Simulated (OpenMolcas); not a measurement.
Single-point calculation of C$_{2}$H$_{2}$F$_{2}$N (part 1 of 2)

The run: single-point calculation of C$_{2}$H$_{2}$F$_{2}$N, multiplicity 2, SMILES N=C[C](F)F. Method and program: CASPT2/ANO-S-VDZP (OpenMolcas 26.06).

The geometry comes from this level: GFN2-xTB.

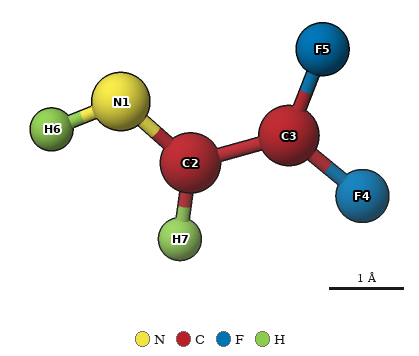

*The input geometry (ball-and-stick view, seen at a tilt; atoms are numbered from 1 in the order of the input).*

Bond lengths as drawn: C–C 1.38 Å, C–F 1.31 to 1.32 Å, C–H 1.10 Å, C–N 1.29 Å and H–N 1.01 Å.

**The input**
```
>>> EXPORT MOLCAS_PRINT=2

&GATEWAY
 COORD
 7
 bohr
 N     -0.78642842     1.53646072     2.10579741
 C     -0.80621386     0.16914939     0.08046454
 C      1.41710562    -0.80534458    -0.89699630
 F      1.48447436    -2.21311496    -2.96218349
 F      3.69496259    -0.49457912     0.03817247
 H     -2.51864588     2.14735249     2.65616125
 H     -2.48527331    -0.33990504    -1.02143476
 BASIS=ANO-S-VDZP
 GROUP=NoSym
 RICD

&SEWARD

&RASSCF
 FILEORB=$CurrDir/step2.RasOrb
 SPIN=2
 NACTEL=7 0 0
 INACTIVE=16
 RAS2=5
 LEVSHFT=0
 ORBLISTING=Nothing

&CASPT2
 IPEA=0
 IMAGINARY=0.1
```

Run on 1 thread of Arm Neoverse V2, 24 GiB of memory available, shared host.

Launched with:
```bash
export MOLCAS_MEM=1860
pymolcas step3.input > step3.log
```

**The program's output**
```
--- Start Module: gateway ---

                                              &GATEWAY

                       available to each process: 1.9 GB of memory, 1 thread

++    Symmetry information:
      ---------------------

                    Character Table for C1

                             E
                    a        1  x, y, xy, Rz, z, xz, Ry, yz, Rx, I
--

++    Basis set information:
      ----------------------

      Basis set label: N.ANO-S...3S2P1D.

      Electronic valence basis set:
      ------------------
      Associated Effective Charge   7.000000 au
      Associated Actual Charge      7.000000 au
      Nuclear Model: Point charge

      Shell  nPrim  nBasis  Cartesian Spherical Contaminant
         s      10       3        X
         p       6       2        X
         d       3       1                 X

      Basis set label: C.ANO-S...3S2P1D.

      Electronic valence basis set:
      ------------------
      Associated Effective Charge   6.000000 au
      Associated Actual Charge      6.000000 au
      Nuclear Model: Point charge

      Shell  nPrim  nBasis  Cartesian Spherical Contaminant
         s      10       3        X
         p       6       2        X
         d       3       1                 X

      Basis set label: F.ANO-S...3S2P1D.

      Electronic valence basis set:
      ------------------
      Associated Effective Charge   9.000000 au
      Associated Actual Charge      9.000000 au
      Nuclear Model: Point charge

      Shell  nPrim  nBasis  Cartesian Spherical Contaminant
         s      10       3        X
         p       6       2        X
         d       3       1                 X

      Basis set label: H.ANO-S...2S1P.

      Electronic valence basis set:
      ------------------
      Associated Effective Charge   1.000000 au
      Associated Actual Charge      1.000000 au
      Nuclear Model: Point charge

      Shell  nPrim  nBasis  Cartesian Spherical Contaminant
         s       7       2        X
         p       3       1        X
--

++    Molecular structure info:
      -------------------------

                    ************************************************
                    **** Cartesian Coordinates / bohr, angstrom ****
                    ************************************************

     Center  Label                x              y              z                     x              y              z
        1      N1              -0.786428       1.536461       2.105797             -0.416160       0.813060       1.114340
        2      C2              -0.806214       0.169149       0.080465             -0.426630       0.089510       0.042580
        3      C3               1.417106      -0.805345      -0.896996              0.749900      -0.426170      -0.474670
        4      F4               1.484474      -2.213115      -2.962183              0.785550      -1.171130      -1.567520
        5      F5               3.694963      -0.494579       0.038172              1.955290      -0.261720       0.020200
        6      H6              -2.518646       2.147352       2.656161             -1.332810       1.136330       1.405580
        7      H7              -2.485273      -0.339905      -1.021435             -1.315150      -0.179870      -0.540520

                    ***************************************
                    *    InterNuclear Distances / bohr    *
                    ***************************************

               1 N1            2 C2            3 C3            4 F4            5 F5            6 H6
    1 N1       0.000000
    2 C2       2.443748        0.000000
    3 C3       4.399589        2.616910        0.000000
    4 F4       6.700802        4.492231        2.500271        0.000000
    5 F5       5.336952        4.550045        2.481884        4.103871        0.000000
    6 H6       1.917464        3.671502        6.069060        8.161155        7.241726        0.000000
    7 H7       4.023233        2.071849        3.932007        4.799408        6.272321        4.439851

               7 H7
    7 H7       0.000000

                    *******************************************
                    *    InterNuclear Distances / angstrom    *
                    *******************************************

               1 N1            2 C2            3 C3            4 F4            5 F5            6 H6
    1 N1       0.000000
    2 C2       1.293176        0.000000
    3 C3       2.328162        1.384809        0.000000
    4 F4       3.545912        2.377186        1.323086        0.000000
    5 F5       2.824194        2.407780        1.313356        2.171675        0.000000
    6 H6       1.014678        1.942875        3.211608        4.318697        3.832156        0.000000
    7 H7       2.129003        1.096375        2.080729        2.539737        3.319169        2.349468

               7 H7
    7 H7       0.000000

                    **************************************
                    *    Valence Bond Angles / degree    *
                    **************************************
                          Atom centers                 Phi
                      2 C2       1 N1       6 H6       114.13
                      1 N1       2 C2       3 C3       120.73
                      1 N1       2 C2       7 H7       125.79
                      3 C3       2 C2       7 H7       113.48
                      2 C2       3 C3       4 F4       122.76
                      2 C2       3 C3       5 F5       126.33
                      4 F4       3 C3       5 F5       110.92

           ***************************************************************
           *              Valence Dihedral Angles / degree               *
           ***************************************************************
                    Atom centers                       Phi1     Phi2     Theta
           6 H6       1 N1       2 C2       7 H7        114.13   125.79     0.14
           3 C3       2 C2       1 N1       6 H6        120.73   114.13  -179.85
           1 N1       2 C2       3 C3       4 F4        120.73   122.76   179.97
           1 N1       2 C2       3 C3       5 F5        120.73   126.33     0.02
           4 F4       3 C3       2 C2       7 H7        122.76   113.48    -0.02
           5 F5       3 C3       2 C2       7 H7        126.33   113.48  -179.97
--

            Nuclear Potential Energy            166.99384809 au

--- Stop Module: gateway /rc=_RC_ALL_IS_WELL_ ---

--- Start Module: seward ---

                                              &SEWARD

                       available to each process: 1.9 GB of memory, 1 thread

               SEWARD will generate:
                  Multipole Moment integrals up to order  2
                  Kinetic Energy integrals
                  Nuclear Attraction integrals (point charge)
                  One-Electron Hamiltonian integrals
                  Velocity integrals
                  Orbital angular momentum around (  1.1495  -0.4581  -0.4386 )
                  Velocity quadrupole around (  1.1495  -0.4581  -0.4386 )
                  RI decomposed two-electron repulsion integrals stored Cholesky style
                   - acCD auxiliary basis
                   - CD Threshold:   1.00E-04

                   Integrals are discarded if absolute value <: 1.00E-14
                   Integral cutoff threshold is set to       <: 1.00E-16

            Nuclear Potential Energy            166.99384809 au

      Basis set specifications :
      Symmetry species         a
      Basis functions           80

--- Stop Module: seward /rc=_RC_ALL_IS_WELL_ ---
--- Module seward spent 1 second ---

--- Start Module: rasscf ---

                                              &RASSCF

                       available to each process: 1.9 GB of memory, 1 thread

      Header of the ONEINT file:
      --------------------------

      OrdInt status: non-squared

      Cartesian coordinates in angstrom:
      -----------------------------------------------------
      No.  Label        X            Y            Z
      -----------------------------------------------------
       1   N1        -0.41616000   0.81306000   1.11434000
       2   C2        -0.42663000   0.08951000   0.04258000
       3   C3         0.74990000  -0.42617000  -0.47467000
       4   F4         0.78555000  -1.17113000  -1.56752000
       5   F5         1.95529000  -0.26172000   0.02020000
       6   H6        -1.33281000   1.13633000   1.40558000
       7   H7        -1.31515000  -0.17987000  -0.54052000
      -----------------------------------------------------
      Nuclear repulsion energy =  166.99384809

++    Wave function specifications:
      -----------------------------

      Number of closed shell electrons          32
      Number of electrons in active shells       7
      Max number of holes in RAS1 space          0
      Max nr of electrons in RAS3 space          0
      Number of inactive orbitals               16
      Number of active orbitals                  5
      Number of secondary orbitals              59
      Spin quantum number                      0.5
      State symmetry                             1
--

++    Orbital specifications:
      -----------------------

      Symmetry species                           1
                                                 a
      Frozen orbitals                            0
      Inactive orbitals                         16
      Active orbitals                            5
      RAS1 orbitals                              0
      RAS2 orbitals                              5
      RAS3 orbitals                              0
      Secondary orbitals                        59
      Deleted orbitals                           0
      Number of basis functions                 80
--

++    CI expansion specifications:
      ----------------------------

      Number of CSFs                            40
      Number of determinants                    50
      Number of root(s) required                 1
      Root chosen for geometry opt.              1
      CI root used                               1

      highest root included in the CI            1
      max. size of the explicit Hamiltonian     40
--

++    Optimization specifications:
      ----------------------------

      RASSCF algorithm: LK RI/DF
      Maximum number of macro iterations       200
      Maximum number of SX iterations          100
      Threshold for RASSCF energy            1.000E-08
      Threshold for max MO rotation          1.000E-01
      Threshold for max BLB element          1.000E-04
      Level shift parameter                  0.000E+00
      Make Quasi-Newton update
--

      The MO-coefficients are taken from the file:
      step2.RasOrb
      Title: RASSCF average (pseudo-natural) orbitals

      Total molecular charge    0.00

      ************************************************************************************************************************
      *                                            Wave function control section                                             *
      ************************************************************************************************************************

                                         RASSCF iterations: Energy and convergence statistics
                                         ----------------------------------------------------
```

Timing: the OpenMolcas run behind this (7 atoms in its input) took 4.5 s of wall time on one thread of Arm Neoverse V2. The machine was shared with other jobs.
